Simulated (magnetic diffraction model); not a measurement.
# Magnetic Bragg lines of MnAl₂H₈

A calculated neutron powder pattern of MnAl₂H₈, tetragonal, space group P4̄n2 (No. 118), a = 6.067 Å and c = 6.395 Å, at a wavelength of 2.52 Å. The crystal is hypothetical, and its magnetic structure is assumed: collinear order with propagation vector (½, 0, ½), moments of 1.84 μ_B on Mn along [1 1 0]; form factor of Mn²⁺. Intensities are relative to the strongest nuclear line (100).

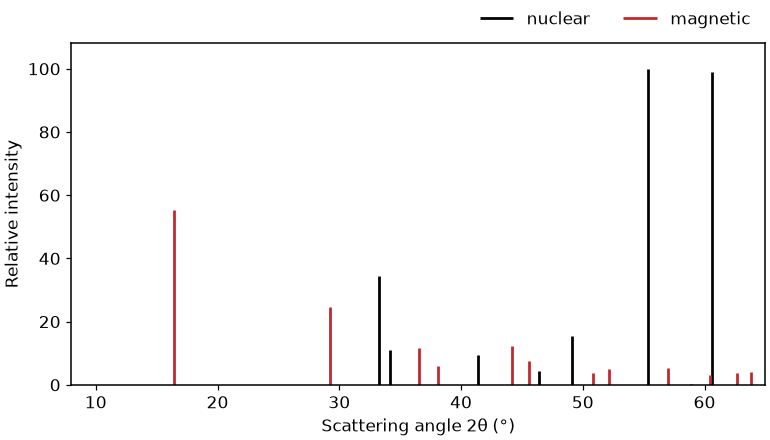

Order with this vector puts magnetic lines where the nuclei give none: the strongest in the plot, ½ 0 ½, is at 16.5°, followed by ½ 1 −½ at 29.2°. Past 42° no magnetic part reaches 23 % of the strongest one here. Two things weaken it with growing angle: the geometric (Lorentz) factor of a powder pattern, and the form factor of the magnetic electrons.
